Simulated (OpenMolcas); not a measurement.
# A workflow on HCl (hydrogen chloride)

Wanted: a series of 9 runs (HF/3-21G, CASSCF(8,5)/3-21G, CASPT2(8,5)/3-21G, CASPT2[IPEA 0](8,5)/3-21G, SC-NEVPT2(8,5)/3-21G, PC-NEVPT2(8,5)/3-21G, MC-PDFT[tPBE](8,5)/3-21G, MRCI(8,5)/3-21G, and more) of HCl (hydrogen chloride). 

Program for the calculation: OpenMolcas 26.06.

## 1. Starting point

HCl: 2 atoms, total charge 0, spin state singlet. As SMILES, `Cl`. The Cl1–H2 distance was set to 2.558 Å, away from the relaxed value.

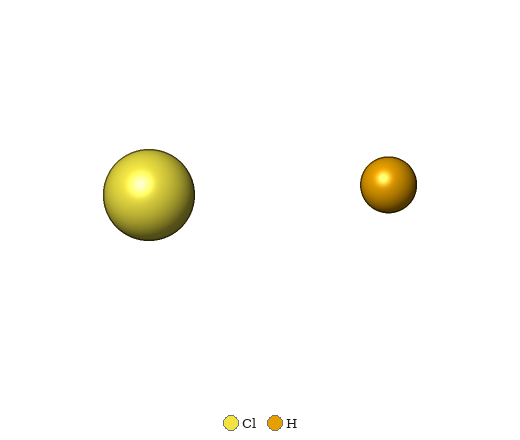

The structure, seen from a chosen angle (chlorine yellow, hydrogen amber).

## 2. A single-point energy at HF/3-21G (run 1)

The input, step1.inp:

```
>>> EXPORT MOLCAS_PRINT=2
&gateway
baslib=$CurrDir
coord
2
angstrom
Cl       1.638015      -0.535505       0.842408
H       -0.546000       0.178500      -0.280800
basis=3-21G
group=NoSym
&seward
&scf
prorbitals=1 1
```

The basis set 3-21G is read from a file made from the Basis Set Exchange's data (not shown).

Started as:

```console
$ export MOLCAS_MEM=1860
$ pymolcas step1.inp > step1.log
```

What it wrote:

```text
--- Start Module: gateway ---
[...]
--- Stop Module: gateway /rc=_RC_ALL_IS_WELL_ ---
--- Start Module: seward ---
[...]
      Basis functions           15
--- Stop Module: seward /rc=_RC_ALL_IS_WELL_ ---
--- Start Module: scf ---
[...]
       Convergence after   8 Iterations
[...]
::    Total SCF energy                               -457.6901494342
[...]
      Total spin, S                                     0.0000000000
[...]
      Total electronic charge=   18.000000
      Total            charge=   -0.000000
[...]
      Dipole Moment (debye):
      Origin of the operator (angstrom)=    1.5768   -0.5155    0.8109
                   X= -2.7652E+00               Y=  9.0400E-01               Z= -1.4221E+00           Total=  3.2382E+00
      Quadrupole Moment (debye*angstrom):
[...]
--- Stop Module: scf /rc=_RC_ALL_IS_WELL_ ---
[...]
```

Wall time 1.6 s (1 thread of Arm Neoverse V1, shared host); peak memory 0.37 GiB.

## 3. A single-point energy at CASSCF(8,5)/3-21G (run 2)

The input, step2.input:

```
* ClH CASSCF

&gateway
  baslib=$CurrDir
  coord
  2
  angstrom
  Cl       1.638015      -0.535505       0.842408
  H       -0.546000       0.178500      -0.280800
  basis=3-21G
  group=NoSym

&seward

&rasscf
  fileorb=$CurrDir/step1.ScfOrb
  spin=1
  nactel=8 0 0
  inactive=5
  ras2=5
  orblisting=Nothing
```

The basis set 3-21G is read from a file made from the Basis Set Exchange's data (not shown).

Started as:

```console
$ export MOLCAS_MEM=1860
$ pymolcas step2.input > step2.log
```

What it wrote:

```text
--- Start Module: gateway ---
[...]
--- Stop Module: gateway /rc=_RC_ALL_IS_WELL_ ---
--- Start Module: seward ---
[...]
      Basis functions           15
--- Stop Module: seward /rc=_RC_ALL_IS_WELL_ ---
--- Start Module: rasscf ---
[...]
      Number of active orbitals                  5
[...]
      Spin quantum number                      0.0
[...]
      Active orbitals                            5
[...]
      Number of CSFs                            15
[...]
      Number of root(s) required                 1
[...]
      Convergence after  7 iterations
[...]
      printout of CI-coefficients larger than  0.05 for root  1
      energy=    -457.787155
      conf/sym  11111     Coeff  Weight
             1  22220  -0.86465 0.74762
             4  22202   0.50218 0.25218
      Natural orbitals and occupation numbers for root  1
      sym 1:   1.999793   1.999907   1.999907   1.495640   0.504754
      ************************************************************************************************************************
      *                                                    Final results                                                     *
[...]
::    RASSCF root number  1 Total energy:   -457.78715509
[...]
      Total electronic charge=   18.000000
      Total            charge=   -0.000000
[...]
      Dipole Moment (debye):
      Origin of the operator (angstrom)=    1.5768   -0.5155    0.8109
                   X= -4.2840E-01               Y=  1.4005E-01               Z= -2.2032E-01           Total=  5.0168E-01
      Quadrupole Moment (debye*angstrom):
[...]
--- Stop Module: rasscf /rc=_RC_ALL_IS_WELL_ ---
[...]
```

It took 1.6 s on 1 thread of Arm Neoverse V1, shared host; peak memory 0.37 GiB.

Runs 3 to 8 aren't shown in full; the table further down has their settings and results.

## 4. A single-point energy at MRACPF(8,5)/3-21G (run 9)

The input, step9.input:

```
* ClH MR-ACPF
>>> EXPORT MOLCAS_PRINT=2
&gateway
baslib
$CurrDir
coord
2
angstrom
Cl       1.638015      -0.535505       0.842408
H       -0.546000       0.178500      -0.280800
basis
3-21G
group
NoSym
&seward
&rasscf
fileorb
$CurrDir/step2.RasOrb
spin
1
nactel
8 0 0
inactive
5
ras2
5
orblisting
Nothing
&motra
lumorb
frozen
5
&guga
electrons
8
spin
1
inactive
0
active
5
ciall
1
&mrci
acpf
```

The basis set 3-21G is read from a file made from the Basis Set Exchange's data (not shown).

Started as:

```console
$ export MOLCAS_MEM=1860
$ pymolcas step9.input > step9.log
```

What it wrote:

```text
--- Start Module: gateway ---
[...]
--- Stop Module: gateway /rc=_RC_ALL_IS_WELL_ ---
[...]
      Basis functions           15
[...]
      Number of active orbitals                  5
[...]
      Spin quantum number                      0.0
[...]
      Active orbitals                            5
[...]
      Number of CSFs                            15
[...]
      Number of root(s) required                 1
[...]
      Convergence after  4 iterations
[...]
      printout of CI-coefficients larger than  0.05 for root  1
      energy=    -457.787155
      conf/sym  11111     Coeff  Weight
             1  22220  -0.86465 0.74762
             4  22202   0.50218 0.25218
      Natural orbitals and occupation numbers for root  1
      sym 1:   1.999793   1.999907   1.999907   1.495639   0.504754
      ************************************************************************************************************************
      *                                                    Final results                                                     *
[...]
::    RASSCF root number  1 Total energy:   -457.78715509
[...]
      Dipole Moment (debye):
      Origin of the operator (angstrom)=    1.5768   -0.5155    0.8109
                   X= -4.2840E-01               Y=  1.4005E-01               Z= -2.2032E-01           Total=  5.0168E-01
      Quadrupole Moment (debye*angstrom):
[...]
      *** WARNING: Default frozen orbitals is overwritten by user input.
      *** Default values:   5
[...]
--- Start Module: guga ---
[...]
--- Stop Module: guga /rc=_RC_ALL_IS_WELL_ ---
--- Start Module: mrci ---
[...]
       USE THE DEFAULT ACPF G-VALUE GFAC=  0.25000000000000000
[...]
    MR ACPF CALCULATION.
[...]
            REFERENCE CI ENERGY:  -457.78715509
[...]
        ACPF CORRELATION ENERGY:    -0.03634941
                    ACPF ENERGY:  -457.82350449
[...]
      Total electronic charge=   18.000000
      Total            charge=    0.000000
[...]
  ACPF State   1     Total energy:   -457.82350449
[...]
--- Stop Module: mrci /rc=_RC_ALL_IS_WELL_ ---
[...]
```

It took 1.8 s on 1 thread of Arm Neoverse V1, shared host; peak memory 0.37 GiB.

## 5. The series

```
run                      level   active rule  inactive  energy (Eh)  dipole moment (D) of the reference  wall time
  1                   HF/3-21G             –         –  -457.690149                                3.24      1.6 s
  2          CASSCF(8,5)/3-21G  full valence         5  -457.787155                                0.50      1.6 s
  3          CASPT2(8,5)/3-21G  full valence         5  -457.818271                                0.50      1.7 s
  4  CASPT2[IPEA 0](8,5)/3-21G  full valence         5  -457.818759                                0.50      1.6 s
  5       SC-NEVPT2(8,5)/3-21G  full valence         5  -457.813178                                0.50      1.6 s
  6       PC-NEVPT2(8,5)/3-21G  full valence         5  -457.813459                                0.50      1.7 s
  7   MC-PDFT[tPBE](8,5)/3-21G  full valence         5  -458.241447                                0.50      1.8 s
  8            MRCI(8,5)/3-21G  full valence         5  -457.823062                                0.50      1.8 s
  9          MRACPF(8,5)/3-21G  full valence         5  -457.823504                                0.50      1.8 s
```

## 6. Summary of results

| quantity | value |
| --- | --- |
| run 9, MRACPF(8,5)/3-21G: total energy | -457.82350 Eh |
| run 9, MRACPF(8,5)/3-21G: dipole moment (CASSCF density) | 0.50 D |

What this shows: Below the HF energy at the same shape and in the same basis (3-21G): CASSCF(8,5) -97.0 mEh; CASPT2(8,5) -128.1 mEh; CASPT2[IPEA 0](8,5) -128.6 mEh; SC-NEVPT2(8,5) -123.0 mEh; PC-NEVPT2(8,5) -123.3 mEh; MRCI(8,5) -132.9 mEh. Active-space methods hold only the correlation inside their space unless a perturbation or CI step follows. In run 1 a closed-shell determinant meets a far-stretched bond, which it describes badly. All runs together took 15 s, the longest 1.8 s.
